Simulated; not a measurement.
**CH₃MgO (doublet): density, localisation and related maps**

The calculation's input:

```
crystal:
  periodic: [false, false, false]
  atoms:
    - {symbol: C, position_ang: [0.498047, -0.240925, 0.077135]}
    - {symbol: O, position_ang: [-0.731031, 0.338104, -0.136673]}
    - {symbol: Mg, position_ang: [-2.317544, 1.078972, -0.409148]}
    - {symbol: H, position_ang: [0.590152, -1.208793, -0.438034]}
    - {symbol: H, position_ang: [1.319333, 0.395360, -0.285199]}
    - {symbol: H, position_ang: [0.683042, -0.426818, 1.145718]}
basis:
  gaussian: {orbitals: def2-TZVPP}
magnetization: {spin_polarized: true, initial_magnetization: 1}
hamiltonian: {xc: pbe0, dispersion: d4}
output: {orbitals: {seedname: orbitals}}
```

Launched as:

```sh
dft run in.yaml --threads 2 --pin off --events-out ev --progress --plain --max-ram 22528MiB --backend cpu
```

Geometry: PBE0-D4/def2-TZVP.

The calculation used UKS PBE0-D4/def2-TZVPP.

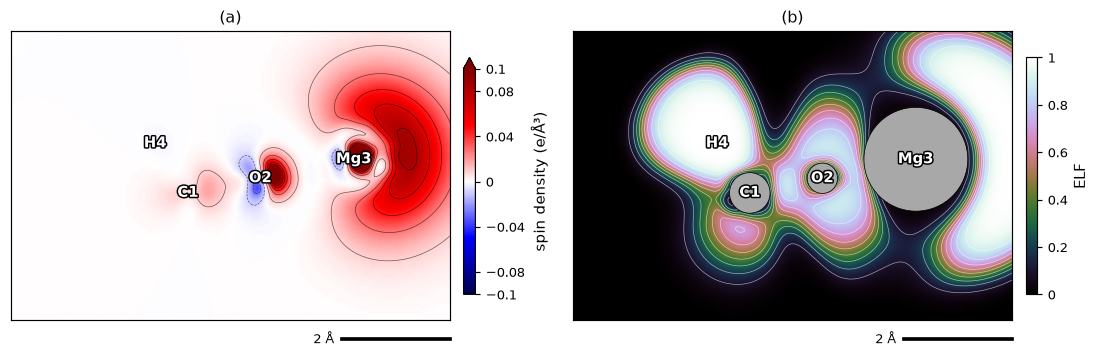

Figure 1. (a) spin density; (b) ELF on the plane of atoms O2, C1 and H4. Grey discs cover the atomic cores in the ELF map.

**What does the map show?**

- The plane passes through C, O, Mg and H nuclei.
- C–O (1.38 Å): the ELF peaks at about 0.90 between the atoms (a shared but strongly polarised pair).
- Mg–O (1.77 Å): the ELF peaks at about 0.85 in the valence shell of O, 0.6 Å from its nucleus, and is about 0.15 at the midpoint (a largely ionic contact).
- C–H (1.10 Å): the ELF climbs to about 1 towards the hydrogen, as it does in any bond to H (an ordinary covalent bond to hydrogen).
- The unpaired spin (1 electron) lies mostly on Mg3 (about 1.0), in electrons by Hirshfeld's partition.

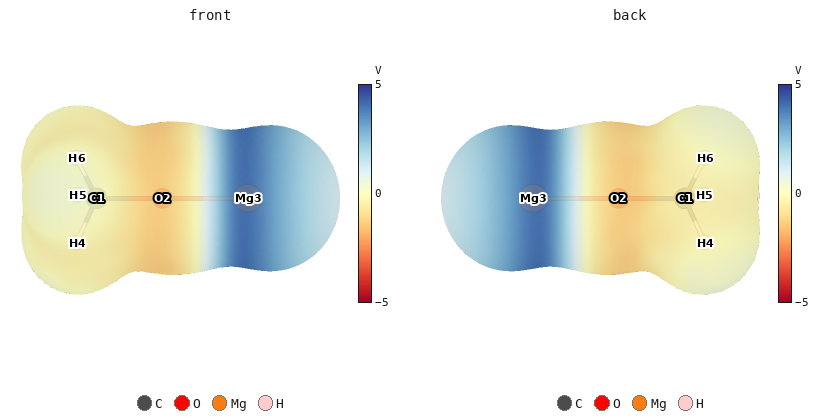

Figure 2. The molecular electrostatic potential painted on the density surface at 0.004 e/bohr³, seen from the front and from behind; red is negative and blue positive.

**Describe the electrostatic potential map.**

The most negative region (about −1.3 V) lies over O2, the most positive (about +4.1 V) over Mg3. O2 is a likely acceptor of a hydrogen bond.

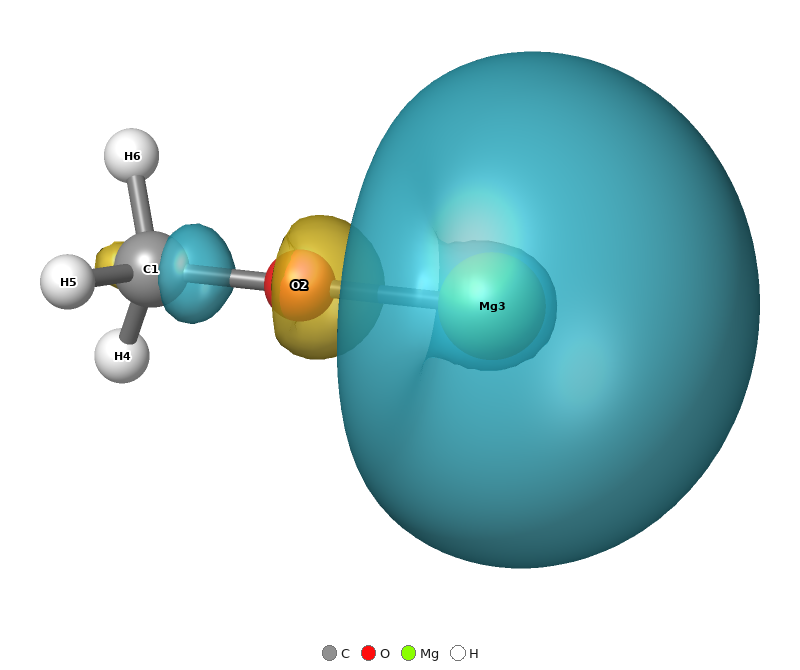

Figure 3. The LUMO (β) at ±0.08 Å⁻³ᐟ² (yellow and cyan are the two phases), seen at a tilt.

**What is the character of this orbital?**

By Hirshfeld shares it lies mainly on Mg3 (about 95 %). Its energy is −2.30 eV.

The PBE0-D4/def2-TZVPP single point behind this (6 atoms in its input) needed 1.9 s on 2 threads of AMD EPYC 7R13. The host was shared, and the program was a development build.
